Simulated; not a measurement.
# MgO (4H polytype) (P6_3mc): G0W0 under other settings

Aim: change settings of a G0W0 run on MgO (4H polytype) (P6_3mc) and see what moves.

Main program and level: unnamed code; G0W0 on LDA, plane waves, PAW; PAW set soft_1.

The structure was built from a prototype and need not be the compound's stable phase.

## Step 1: Starting point

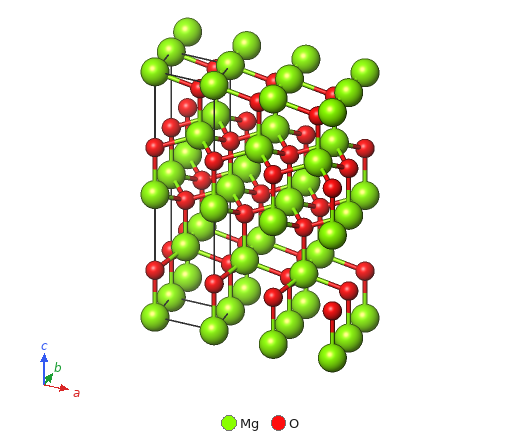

The starting structure, seen slightly off an axis (magnesium green, oxygen red). 3×2×1 cells are drawn. Bonds to atoms that aren't drawn are left out. Some periodic images of atoms are drawn too.

The structure was relaxed with LDA. This is not the form that MgO usually takes at ambient conditions. The runs that relaxed it are not among those shown.

## Step 2: The base run: 6×6×2 mesh, 274 empty bands, screening to 120 eV, PAW set soft_1 files

Now the one-shot GW correction: screening in the RPA, then the self-energy of the levels asked for. This step takes PAW set soft_1 files.

The input, input.yaml:

```yaml
crystal:
  lattice:
    - [3.2156474705, 0.0, 0.0]
    - [-1.6078237353, 2.7848323991, 0.0]
    - [0.0, 0.0, 10.2832698745]
  atoms:
    - { symbol: Mg, position: [0.0, 0.0, -0.0022218417] }
    - { symbol: Mg, position: [0.3333333333, 0.6666666667, 0.2491126581] }
    - { symbol: Mg, position: [0.0, 0.0, 0.4977781583] }
    - { symbol: Mg, position: [0.6666666667, 0.3333333333, 0.7491126581] }
    - { symbol: O, position: [0.0, 0.0, 0.1892272191] }
    - { symbol: O, position: [0.3333333333, 0.6666666667, 0.4388819645] }
    - { symbol: O, position: [0.0, 0.0, 0.6892272191] }
    - { symbol: O, position: [0.6666666667, 0.3333333333, 0.9388819645] }
kpoints:
  mp_grid: { grid: [6, 6, 2] }
hamiltonian:
  xc: lda
  pseudopotentials: { kind: paw, paw: { folder: soft_1 }, xc_functional: pbe }
scf:
  occupations: { method: fixed }
gw:
  n_empty_bands: 274
  ecut_chi: 120.0
  qp_bands: [v2, c2]
  qp_kpoints: band_edges
  screening: { model: contour_deformation }
```

On the command line:

```console
dft run input.yaml --threads 4 --pin off --max-ram 17510MiB --backend cpu --events-out ev --progress --plain --runs-dir out
```

Numbers of over 12 decimals in the logs are rounded to 6 here.

The log of the run:

```text
Engine: dft, aarch64-unknown-linux-gnu
Pseudopotentials: kind: paw
Pseudopotential: Mg, paw, valence charge 10, recommended cutoff 420 eV (normal), soft_1/Mg.paw
Pseudopotential: O, paw, valence charge 6, recommended cutoff 420 eV (normal), soft_1/O.paw
Functional definition: SPW92
  exchange = slater_x
  correlation = pw_c
Crystal: 8 atoms, lattice volume = 92.087 Å³
Basis set: ecut = 420 eV, 1823 PW (Γ)
Bands: 40, of which v1, the nominal top of the filled ones, is band 32 counted from 1 (31 counted from 0)
Symmetry: 12 space group operations
Space group: P63mc (ITA 186), of the structure as read, at distance tolerance 4.5e-5 Å
k-points: 14 of 72
Non-local potential: Mg, projectors of the file, l = 0: 3, l = 1: 2, l = 2: 1
Non-local potential: O, projectors of the file, l = 0: 2, l = 1: 2, l = 2: 1
PAW form: soft (Blöchl's): semilocal exchange-correlation on the pseudo side does not see the compensation charge
PAW frozen core: Mg, regenerated for the run's functional, and the local potential with it (the file was generated under x = pbe(κ = 0.804, μ = 0.219515), c = pbe(β = 0.066725))
PAW frozen core: O, regenerated for the run's functional, and the local potential with it (the file was generated under x = pbe(κ = 0.804, μ = 0.219515), c = pbe(β = 0.066725))
PAW one-centre angular grid: Mg, 110 points (default); XC on 64 Gauss nodes
PAW one-centre angular grid: O, 110 points (default); XC on 64 Gauss nodes
Initial density: superposition of atomic densities (chi_scale 0.1, normalization cell, long waves kept (reshape's long-wave potential 0.00 eV rms))
Initial wavefunctions: pseudopotential atomic-orbital guess
Functional: x = slater, c = lda
SCF iter   1: F=—  HF=-9839.929460 eV  |F-HF|=—  |Δ(HF+E_count)|=         —  Δρ=6.64e-2  dr2=3.40e0  ethr=3.10e-3  ⟨swp⟩=4.6  Hψ=2092  notcnv=0  defer=79
preconditioner: auto → Resta (q_TF=auto, 2.568 Å⁻¹)  ε∞=3.3  [insulator: Δε(μ)=4.017 eV  Ē_g=14.446 eV  n_scr=38 (ndim 8)  ℏωp=21.9 eV  f_vac=0.000  ε∞_Penn≈3.3]
SCF iter   2: F=—  HF=-9839.187377 eV  |F-HF|=—  |Δ(HF+E_count)|=   7.42e-1  Δρ=3.56e-2  dr2=1.04e0  ethr=3.10e-3  ⟨swp⟩=2.4  Hψ=998  notcnv=0  defer=73
SCF iter   3: F=—  HF=-9838.991077 eV  |F-HF|=—  |Δ(HF+E_count)|=   1.96e-1  Δρ=9.17e-3  dr2=9.06e-2  ethr=1.63e-3  ⟨swp⟩=2.9  Hψ=924  notcnv=0  defer=79
SCF iter   4: F=—  HF=-9838.976224 eV  |F-HF|=—  |Δ(HF+E_count)|=   1.49e-2  Δρ=4.79e-3  dr2=1.49e-2  ethr=1.42e-4  ⟨swp⟩=2.0  Hψ=754  notcnv=0  defer=83
SCF iter   5: F=—  HF=-9838.973413 eV  |F-HF|=—  |Δ(HF+E_count)|=   2.81e-3  Δρ=9.84e-4  dr2=5.58e-4  ethr=2.33e-5  ⟨swp⟩=2.0  Hψ=732  notcnv=0  defer=84
SCF iter   6: F=—  HF=-9838.973826 eV  |F-HF|=—  |Δ(HF+E_count)|=   4.13e-4  Δρ=4.14e-4  dr2=1.17e-4  ethr=8.72e-7  ⟨swp⟩=2.0  Hψ=725  notcnv=0  defer=84
[...]
E_kinetic    = 966.329991
  E_local      = -7756.037300  (includes V_loc(G=0)·N_el)
  E_nonlocal   = 998.851990
  E_hartree    = 2655.257759
  E_xc         = -394.039482
  E_vxc        = -508.302978  (∫ρ·V_xc dr)
  E_paw        = -1723.422776  (= ΣΔE_a)
  E_vpaw       = -347.147582  (= ΣTr[D̂ρ^β])
  E_aug_tail   = 0.002105  (compensation charges beyond the density's cutoff)
  E_ewald      = -4586.905697
  E_core_change = 0.989603  (= ΣΔE_core)
  E_smearing   = -0.000000  (= −TS)
  E_closure    = -0.000000  (closes the sum)
  Σ components = -9838.973807   (vs F -9838.973807, Δ=0.00e0)
--- Band table (eV; the first three rows and the last of 14) ---
  k-point 0: bands = [... 28 lower, 4.3725, 4.4797, 4.4797, 4.6113, 8.3017, 10.6519, 10.7592, 13.3453, ... 4 higher]
  k-point 1: bands = [... 28 lower, 4.4453, 4.4453, 4.4453, 4.4453, 9.1441, 9.1441, 12.2688, 12.2688, ... 4 higher]
  k-point 2: bands = [... 28 lower, 4.2568, 4.2715, 4.4653, 4.5495, 9.4860, 11.1724, 11.3271, 13.7028, ... 4 higher]
  k-point 13: bands = [... 28 lower, 4.0130, 4.0130, 4.0663, 4.0663, 12.5470, 12.5470, 13.1681, 13.1681, ... 4 higher]
--- G₀W₀: contour deformation, 6 samples at zero and on the imaginary axis and 2 off it, 72 q-points, 274 empty bands' worth ---
  eigenvalues of the whole cell's RPA ε∞ on this k-mesh (on a slab, of 1 + 4πα/V) = 2.9274, 2.9274, 2.9622; static W/v taken at q = 0 is 0.340444
  gw.qp_kpoints: band_edges: 13 of 14 stored k-points solved, in 1 pass; an edge of the gap read off the rows below is read off those points alone
    valence top: of the k-points left out ik 13 came nearest to being solved in a further pass, in band 32 (counted from 1, as in the quasiparticle table): it holds the edge there only if its correction is more favourable than any solved in that band by at least 0.545 eV; those differ by 0.084 eV
    conduction bottom: of the k-points left out ik 13 came nearest to being solved in a further pass, in band 33 (counted from 1, as in the quasiparticle table): it holds the edge there only if its correction is more favourable than any solved in that band by at least 4.245 eV; those differ by 0.296 eV
    ik  band        ε_KS         Σx   Σc(E_QP)       V_xc       Z   E_QP_lin       E_QP  E_QP is
     0    31      4.4797   -25.7866     4.3941   -20.2625  0.7639     3.3310     3.3497  root
     0    32      4.6113   -25.8559     4.3670   -20.3798  0.7644     3.4846     3.5023  root
     0    33      8.3017    -7.8322    -3.3107   -12.2311  0.8402     9.3992     9.3900  root
     0    34     10.6519    -9.3072    -3.4837   -14.1301  0.8200    12.0101    11.9911  root
     1    31      4.4453   -25.7913     4.4121   -20.2396  0.7636     3.2864     3.3056  root
     1    32      4.4453   -25.7913     4.4121   -20.2396  0.7636     3.2864     3.3056  root
     1    33      9.1441    -9.1078    -3.1915   -13.4663  0.8304    10.3225    10.3111  root
     1    34      9.1441    -9.1078    -3.1915   -13.4663  0.8304    10.3225    10.3111  root
[...]
12    31      3.9959   -25.3362     4.4897   -19.6133  0.7610     2.7380     2.7627  root
    12    32      4.3148   -25.8502     4.4561   -20.2209  0.7624     3.1208     3.1418  root
    12    33     12.5573    -5.7027    -4.0079   -11.0024  0.8194    13.8707    13.8491  root
    12    34     12.5573    -5.7027    -4.0079   -11.0024  0.8194    13.8707    13.8491  root
[key lines of the parts left out:]
SCF converged after 9 iterations
Free energy (F): -9838.973807 eV
Fermi energy:    4.611325 eV
```

Wall time 3.3 min (4 threads of Arm Neoverse V1, shared host); peak memory 1.4 GiB.

Numbers from this step:

```
bands summed                                 : 306
RPA ε∞ on this mesh (eigenvalues)            : 2.927, 2.927, 2.962
plane waves in the screening matrix          : 265
q-points in the mesh                         : 72
G0W0 gap on the mesh                         : 5.888 eV
k of the valence top                         : 0, 0, 0
k of the conduction bottom                   : 0, 0, 0
starting gap on the mesh                     : 3.690 eV
Z at the valence top                         : 0.7644
Z at the conduction bottom                   : 0.8402
least direct G0W0 gap on the computed points : 5.888 eV
```

The gap on the mesh goes from 3.69 eV to 5.89 eV, a correction of +2.20 eV. Between the two edge states, bare exchange in place of the xc potential would open the gap by 9.87 eV, and correlation takes back 7.68 eV.

## Step 3: Variant: accuracy level

input.yaml: that of step 2 with these lines changed.

```diff
@@ -22,4 +22,4 @@
 gw:
-  n_empty_bands: 274
-  ecut_chi: 120.0
+  n_empty_bands: 209
+  ecut_chi: 100
   qp_bands: [v2, c2]
@@ -27 +27,2 @@
   screening: { model: contour_deformation }
+accuracy: high
```

The log of the run:

```text
[...]
Crystal: 8 atoms, lattice volume = 92.087 Å³
Basis set: ecut = 420 eV, 1823 PW (Γ)
Bands: 40, of which v1, the nominal top of the filled ones, is band 32 counted from 1 (31 counted from 0)
[... 1 set-up line as in the run before ...]
[...]
k-points: 14 of 72
[...]
SCF iter   1: F=—  HF=-9839.929460 eV  |F-HF|=—  |Δ(HF+E_count)|=         —  Δρ=6.64e-2  dr2=3.40e0  ethr=3.10e-3  ⟨swp⟩=4.6  Hψ=2092  notcnv=0  defer=79
[...]
SCF iter   9: F=-9838.973808 eV  HF=-9838.973808 eV  |F-HF|=2.73e-11  |Δ(HF+E_count)|=   4.68e-8  Δρ=2.40e-6  dr2=4.77e-9  ethr=1.56e-10  ⟨swp⟩=9.1  Hψ=2136  notcnv=0
SCF 1 converged in 9 iterations: F = -9838.973808 eV  dr2 = 4.77e-9
[...]
NSCF: frozen V_eff on 14 k-points
G₀W₀ screening: q 1/14
[... further progress lines ...]
SCF converged after 9 iterations
Free energy (F): -9838.973808 eV
[...]
Internal energy: -9838.973808 eV  (E = F + TS)
E sigma→0 (E₀):  -9838.973808 eV
Fermi energy:    4.611325 eV
[...]
--- Band table (eV; the first three rows and the last of 14) ---
  k-point 0: bands = [... 28 lower, 4.3725, 4.4797, 4.4797, 4.6113, 8.3017, 10.6519, 10.7592, 13.3453, ... 4 higher]
  k-point 1: bands = [... 28 lower, 4.4453, 4.4453, 4.4453, 4.4453, 9.1441, 9.1441, 12.2688, 12.2688, ... 4 higher]
  k-point 2: bands = [... 28 lower, 4.2568, 4.2715, 4.4653, 4.5495, 9.4860, 11.1724, 11.3271, 13.7028, ... 4 higher]
  k-point 13: bands = [... 28 lower, 4.0130, 4.0130, 4.0663, 4.0663, 12.5470, 12.5470, 13.1681, 13.1681, ... 4 higher]
[...]
bands read: the sum over 241 bands ends inside a degenerate multiplet in 7 slots, whose members it reads at an even weight; the widest, k=1: bands 239 to 242 (counted from 1) at 3/4 each
[...]
0    31      4.4797   -25.7866     4.4710   -20.2625  0.7654     3.4106     3.4266  root
     0    32      4.6113   -25.8559     4.4442   -20.3798  0.7660     3.5644     3.5795  root
     0    33      8.3017    -7.8322    -3.3071   -12.2311  0.8409     9.4029     9.3936  root
     0    34     10.6519    -9.3072    -3.4537   -14.1301  0.8207    12.0410    12.0211  root
     1    31      4.4453   -25.7913     4.4889   -20.2396  0.7651     3.3660     3.3825  root
     1    32      4.4453   -25.7913     4.4889   -20.2396  0.7651     3.3660     3.3825  root
     1    33      9.1441    -9.1078    -3.1730   -13.4663  0.8312    10.3414    10.3297  root
     1    34      9.1441    -9.1078    -3.1730   -13.4663  0.8312    10.3414    10.3297  root
[...]
12    31      3.9959   -25.3362     4.5613   -19.6133  0.7625     2.8129     2.8344  root
    12    32      4.3148   -25.8502     4.5324   -20.2209  0.7639     3.2000     3.2181  root
    12    33     12.5573    -5.7027    -3.9760   -11.0024  0.8196    13.9042    13.8810  root
    12    34     12.5573    -5.7027    -3.9760   -11.0024  0.8196    13.9042    13.8810  root
```

It took 2 min on 4 threads; peak memory 1 GiB; 7.8 min of CPU time.

The G0W0 gap on the mesh is 5.814 eV.

Against the base:

| setting | base | variant |
| --- | --- | --- |
| empty bands | 274 | 209 |
| screening cutoff (eV) | 120.0 | 100 |
| accuracy | - | high |

| quantity | variant | base |
| --- | --- | --- |
| starting gap on the mesh | 3.690 | 3.690 |
| G0W0 gap on the mesh | 5.814 | 5.888 |
| least direct G0W0 gap on the computed points | 5.814 | 5.888 |
| Z at the valence top | 0.766 | 0.764 |
| Z at the conduction bottom | 0.841 | 0.840 |

## Step 4: Variant: other PAW set

This step: G0W0 on LDA, plane waves, PAW.

input.yaml: that of step 3 with these lines changed.

```diff
@@ -18,3 +18,3 @@
   xc: lda
-  pseudopotentials: { kind: paw, paw: { folder: soft_1 }, xc_functional: pbe }
+  pseudopotentials: { kind: paw, source: jth }
 scf:
@@ -27,2 +27 @@
   screening: { model: contour_deformation }
-accuracy: high
```

The log of the run:

```text
Warning: <dir> the checks of this Mg dataset prove no rule for summing its radial tables, as where they were carried onto another mesh than they were made on, and Gregory's rule is taken, under which a leading mesh point left out moves its sums only by what lay on the interval it spanned. That does not make them correct, and they differ from Quantum ESPRESSO's on this file; a re-export a fraction of a mesh step off can move them. hamiltonian.pseudopotentials.radial_quadrature: simpson_from_first_knot sums it by `pw.x`'s rule; on a PAW file no value gives `pw.x`'s numbers. What more to know: hamiltonian.pseudopotentials.radial_quadrature, in the input reference
Warning: <dir> the checks of this O dataset prove no rule for summing its radial tables, as where they were carried onto another mesh than they were made on, and Gregory's rule is taken, under which a leading mesh point left out moves its sums only by what lay on the interval it spanned. That does not make them correct, and they differ from Quantum ESPRESSO's on this file; a re-export a fraction of a mesh step off can move them. hamiltonian.pseudopotentials.radial_quadrature: simpson_from_first_knot sums it by `pw.x`'s rule; on a PAW file no value gives `pw.x`'s numbers. What more to know: hamiltonian.pseudopotentials.radial_quadrature, in the input reference
[...]
Crystal: 8 atoms, lattice volume = 92.087 Å³
Basis set: ecut = 1380 eV, 10719 PW (Γ)
Bands: 40, of which v1, the nominal top of the filled ones, is band 32 counted from 1 (31 counted from 0)
[... 1 set-up line as in the run before ...]
[...]
k-points: 14 of 72
[...]
G₀W₀ screening: q 1/14
[... further progress lines ...]
SCF converged after 9 iterations
Free energy (F): -9835.383967 eV
[...]
Internal energy: -9835.383967 eV  (E = F + TS)
E sigma→0 (E₀):  -9835.383967 eV
Fermi energy:    5.369514 eV
[...]
--- Band table (eV; the first three rows and the last of 14) ---
  k-point 0: bands = [... 28 lower, 5.1314, 5.2379, 5.2379, 5.3695, 9.0565, 11.4107, 11.5177, 14.1023, ... 4 higher]
  k-point 1: bands = [... 28 lower, 5.2036, 5.2036, 5.2036, 5.2036, 9.9009, 9.9009, 13.0277, 13.0277, ... 4 higher]
  k-point 2: bands = [... 28 lower, 5.0169, 5.0312, 5.2244, 5.3085, 10.2435, 11.9313, 12.0860, 14.4582, ... 4 higher]
  k-point 13: bands = [... 28 lower, 4.7740, 4.7740, 4.8279, 4.8279, 13.2943, 13.2943, 13.9180, 13.9180, ... 4 higher]
[...]
0    31      5.2379   -25.7812     4.4707   -20.3116  0.7646     4.2244     4.2390  root
     0    32      5.3695   -25.8524     4.4445   -20.4288  0.7652     4.3767     4.3904  root
     0    33      9.0565    -7.8407    -3.2698   -12.2417  0.8400    10.1979    10.1877  root
     0    34     11.4107    -9.3107    -3.4236   -14.1441  0.8198    12.8421    12.8205  root
     1    31      5.2036   -25.7881     4.4891   -20.2886  0.7643     4.1782     4.1932  root
     1    32      5.2036   -25.7881     4.4891   -20.2886  0.7643     4.1782     4.1932  root
     1    33      9.9009    -9.1174    -3.1383   -13.4814  0.8303    11.1395    11.1266  root
     1    34      9.9009    -9.1174    -3.1383   -13.4814  0.8303    11.1395    11.1266  root
[...]
12    31      4.7578   -25.3560     4.5683   -19.6537  0.7616     3.6030     3.6239  root
    12    32      5.0759   -25.8669     4.5392   -20.2622  0.7631     3.9933     4.0105  root
    12    33     13.3048    -5.6576    -3.9859   -11.0778  0.8183    14.7667    14.7391  root
    12    34     13.3048    -5.6576    -3.9859   -11.0778  0.8183    14.7667    14.7391  root
```

Run time: 5.3 min. Hardware: 4 threads; peak memory 2.9 GiB; 21 min of CPU time.

The G0W0 gap on the mesh is 5.797 eV.

Against the base:

| setting | base | variant |
| --- | --- | --- |
| files | PAW set soft_1 | JTH PAW |
| empty bands | 274 | 209 |
| screening cutoff (eV) | 120.0 | 100 |

| quantity | variant | base |
| --- | --- | --- |
| starting gap on the mesh | 3.687 | 3.690 |
| G0W0 gap on the mesh | 5.797 | 5.888 |
| least direct G0W0 gap on the computed points | 5.797 | 5.888 |
| Z at the valence top | 0.765 | 0.764 |
| Z at the conduction bottom | 0.840 | 0.840 |

## Step 5: What came out

```
base           : 5.89 eV, 3.3 min
accuracy level : 5.81 eV, 2 min
other PAW set  : 5.80 eV, 5.3 min
```

Accuracy level: the gap moves by −0.07 eV. The variant differs from the base in empty bands, screening cutoff and accuracy together, so the change can't be laid to one of them. Other PAW set: the gap moves by −0.09 eV (the plane-wave cutoff goes from 420 to 1380 eV). The variant differs from the base in files, empty bands and screening cutoff together, so the change can't be laid to one of them. All runs here use a coarse mesh and modest cutoffs; they test settings and are not final values.

[Paths, hosts, dates, memory and timing lines, banners, echoed tables and standing remarks are left out of the program output.]

[Logs are printed without paths, hosts, clocks, repeated set-up lines and the standing remarks that a program may print on its own settings, such as how far it seeks lower states.]

[Runs of the session that timed out or met a known fault of the program may be left out.]

[Cells called generated may have been cut or substituted from an entry of the Crystallography Open Database or the Materials Project.]

[Hosts, paths, dates, database ids (printed as entryN), source tags and the programs' standing remarks are cut or masked in the printed files.]
